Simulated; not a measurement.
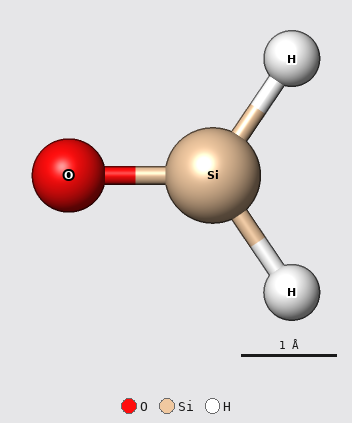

Figure 1. The structure as given in the input (ball-and-stick view, seen on its broad side). Bond lengths as drawn: H–Si 1.49 Å and O–Si 1.52 Å.

## Geometry relaxation of SiH2O

- system: SiH2O, SMILES O=[SiH2]
- method: wB97X-V/def2-SVP, RKS

The geometry comes from this level: PBE0-D4/def2-TZVP. Figures and captions count atoms from 1; the log counts them from 0 in places.

Input file:
```yaml
crystal:
  periodic: [false, false, false]
  atoms:
    - {symbol: O, position_ang: [-0.283200, 0.413500, 1.469500]}
    - {symbol: Si, position_ang: [-0.006700, 0.009800, 0.034900]}
    - {symbol: H, position_ang: [0.439900, -1.346000, -0.376200]}
    - {symbol: H, position_ang: [-0.150000, 0.922700, -1.128300]}
basis:
  gaussian:
    orbitals: def2-SVP
hamiltonian:
  xc: {name: wB97X-V}
relax: {}
```

Command:
```bash
dft run molecule.yaml --threads 1 --pin off --max-ram 3480MiB --events-out events.jsonl --progress --plain --runs-dir runs
```

Log:
```
The last accepted step is kept in runs//last_step.txt (removed where the run ends without a failure and the disk answers)
Functional definition: wB97X-V
  name "wB97X-V"
  parameter omega = 0.3/bohr
  parameter cx = 0.167
  parameter cx1 = 0.603
  parameter cx2 = 1.194
  parameter css0 = 0.556
  parameter css1 = -0.257
  parameter cos0 = 1.219
  parameter cos1 = -1.850
  parameter b = 6.0
  parameter c = 0.01
  exchange = spin_sum(e_x_unif_sr(omega)*poly(b97_u_x, 1 - cx, cx1, cx2)) + cx*exact_x_sr(omega) + exact_x_lr(omega)
  correlation = spin_sum(e_c_pw_same_spin*poly(b97_u_same, css0, css1))
      + integral(e_c_pw_opposite_spin*poly(b97_u_opposite, cos0, cos1)) + vv10(b, c)
420 factors; integrals over basis functions are off by at most 3.8e-4 eV
159 factors; integrals over basis functions are off by at most 7.7e-7 eV
mean field evaluation 1: about -9943.9606 eV, gradient 5.5e1 eV
mean field evaluation 2: about -9929.8337 eV, gradient 1.0e2 eV
mean field evaluation 4: about -9950.1834 eV, gradient 7.3e-1 eV
mean field evaluation 8: about -9950.1869 eV, gradient 1.0e-2 eV
mean field -9950.18693639 eV, -365.6626254335 hartree, gradient 3.6e-5 eV, S^2 0.000000; 0 other end points of the search recorded, 0 dependent functions left out
the calculation of the forces begins
reference -9950.18693519 eV, -365.6626253894 hartree; 12, 12 occupied and 30, 30 virtual orbitals, 420 factors
relax step   1: F+E_penalty+E_count = -9950.18693639 eV  Δ(F+E_penalty+E_count) = +0.000e0 eV  max|allowed force component| = 7.804e-1 eV/Å  Δτ_max = 0.0000 Å  (23 SCF iters, accepted)
these checks for a lower state are left out or cut short: starts, cluster_reference, orbital_swaps, neighbouring_geometries, increment
420 factors; integrals over basis functions are off by at most 3.9e-4 eV
159 factors; integrals over basis functions are off by at most 7.7e-7 eV
mean field evaluation 16: about -9950.1915 eV, gradient 1.0e-2 eV
mean field -9950.19151258 eV, -365.6627936052 hartree, gradient 1.5e-5 eV, S^2 0.000000; 0 other end points of the search recorded, 0 dependent functions left out
the calculation of the forces begins
reference -9950.19151138 eV, -365.6627935611 hartree; 12, 12 occupied and 30, 30 virtual orbitals, 420 factors
relax step   2: F+E_penalty+E_count = -9950.19151258 eV  Δ(F+E_penalty+E_count) = -4.576e-3 eV  max|allowed force component| = 3.413e-1 eV/Å  Δτ_max = 0.0079 Å  (24 SCF iters, accepted)
these checks for a lower state are left out or cut short: starts, cluster_reference, orbital_swaps, neighbouring_geometries, increment
420 factors; integrals over basis functions are off by at most 3.9e-4 eV
159 factors; integrals over basis functions are off by at most 7.8e-7 eV
mean field -9950.19259214 eV, -365.6628332785 hartree, gradient 1.6e-5 eV, S^2 0.000000; 0 other end points of the search recorded, 0 dependent functions left out
the calculation of the forces begins
reference -9950.19259095 eV, -365.6628332345 hartree; 12, 12 occupied and 30, 30 virtual orbitals, 420 factors
relax step   3: F+E_penalty+E_count = -9950.19259214 eV  Δ(F+E_penalty+E_count) = -1.080e-3 eV  max|allowed force component| = 2.255e-2 eV/Å  Δτ_max = 0.0046 Å  (25 SCF iters, accepted)
these checks for a lower state are left out or cut short: starts, cluster_reference, orbital_swaps, neighbouring_geometries, increment
420 factors; integrals over basis functions are off by at most 3.9e-4 eV
159 factors; integrals over basis functions are off by at most 7.8e-7 eV
mean field -9950.19259400 eV, -365.6628333466 hartree, gradient 1.9e-5 eV, S^2 0.000000; 0 other end points of the search recorded, 0 dependent functions left out
the calculation of the forces begins
reference -9950.19259280 eV, -365.6628333025 hartree; 12, 12 occupied and 30, 30 virtual orbitals, 420 factors
relax step   4: F+E_penalty+E_count = -9950.19259400 eV  Δ(F+E_penalty+E_count) = -1.853e-6 eV  max|allowed force component| = 7.777e-3 eV/Å  Δτ_max = 0.0011 Å  (20 SCF iters, accepted)
420 factors; integrals over basis functions are off by at most 3.9e-4 eV
159 factors; integrals over basis functions are off by at most 7.8e-7 eV
mean field evaluation 32: about -9950.1631 eV, gradient 2.4e0 eV
```

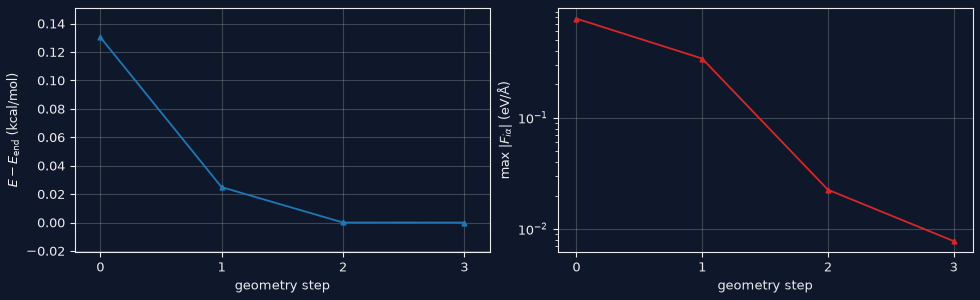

Figure 2. Progress of the relaxation, step by step (the first geometry is step 0 here and step 1 in the log). After 3 geometry steps the energy has fallen by 0.13 kcal/mol. The largest force component goes from 0.78 to 0.0078 eV/Å. The atom that moves furthest after the best rigid fit is O1 (0.012 Å). By element the largest moves are O 0.012 Å, H 0.006 Å, Si 0.001 Å. Distances before and after: O1–Si2 1.516 → 1.529 Å. (Atoms are counted from 1 in the order of the input.)

```
mean field -9950.19259400 eV, -365.6628333466 hartree, gradient 1.9e-5 eV, S^2 0.000000; 1 other end points of the search recorded, 0 dependent functions left out
the calculation of the forces begins
reference -9950.19259280 eV, -365.6628333025 hartree; 12, 12 occupied and 30, 30 virtual orbitals, 420 factors
Total energy: -9950.19259280 eV, -365.6628333025 hartree
Atom 0 at    -0.285197     0.416898     1.481300 Å, force    -0.002573    -0.000849    -0.000538 eV/Å
Atom 1 at    -0.007273     0.009354     0.033898 Å, force     0.007777     0.001658    -0.001067 eV/Å
Atom 2 at     0.441112    -1.347187    -0.381712 Å, force    -0.002702    -0.000021     0.000681 eV/Å
Atom 3 at    -0.148642     0.920934    -1.133586 Å, force    -0.002502    -0.000788     0.000925 eV/Å
Dipole moment:     0.131830    -0.194111    -0.688964 e Å
```

Trajectory as extended XYZ (Å, eV, eV/Å), 4 frames, from step=1 to step=4:
```
4
Properties=species:S:1:pos:R:3:forces:R:3 step=1 energy=-9950.18694
O    -0.2832    0.4135    1.4695   -0.1503   0.2195   0.7804
Si   -0.0067    0.0098    0.0349    0.1329  -0.1935  -0.6935
H     0.4399   -1.3460   -0.3762    0.0156  -0.0395  -0.0351
H    -0.1500    0.9227   -1.1283    0.0017   0.0135  -0.0517
4
Properties=species:S:1:pos:R:3:forces:R:3 step=2 energy=-9950.19151
O    -0.2846    0.4156    1.4770   -0.0659   0.0959   0.3413
Si   -0.0069    0.0100    0.0354    0.0638  -0.0920  -0.3291
H     0.4405   -1.3464   -0.3805    0.0028  -0.0085  -0.0041
H    -0.1490    0.9208   -1.1321   -0.0006   0.0045  -0.0082
4
Properties=species:S:1:pos:R:3:forces:R:3 step=3 energy=-9950.19259
O    -0.2856    0.4168    1.4814   -0.0016   0.0041   0.0135
Si   -0.0063    0.0098    0.0344    0.0015  -0.0072  -0.0226
H     0.4408   -1.3471   -0.3821   -0.0003   0.0029   0.0041
H    -0.1489    0.9206   -1.1338    0.0004   0.0002   0.0049
4
Properties=species:S:1:pos:R:3:forces:R:3 step=4 energy=-9950.19259
O    -0.2852    0.4169    1.4813   -0.0026  -0.0008  -0.0005
Si   -0.0073    0.0094    0.0339    0.0078   0.0017  -0.0011
H     0.4411   -1.3472   -0.3817   -0.0027   0.0000   0.0007
H    -0.1486    0.9209   -1.1336   -0.0025  -0.0008   0.0009
```

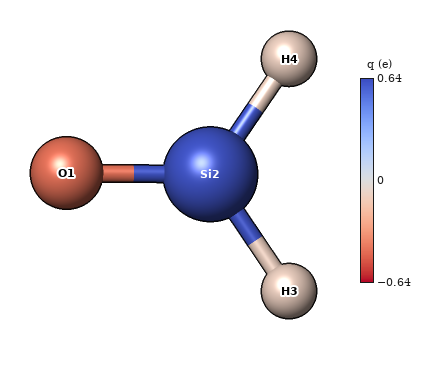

Figure 3. Mulliken charges, as the colour of each atom (ball-and-stick view, seen on its broad side; atoms are numbered from 1 in the order of the input). By element: O −0.43, Si +0.61 and H −0.09 e.

Key numbers:

| quantity | value |
| --- | --- |
| outcome | converged |
| total energy | −365.662833 hartree |
| basis functions | 42 |
| largest force | 0.008 eV/Å |
| SCF solution under orbital rotations | stable |
| dipole moment | 3.50 D |
| hardware | 1 thread of Arm Neoverse V2, 24 GiB of memory available, shared host |
| wall time | 9.6 s |
| peak memory | 0.12 GiB |
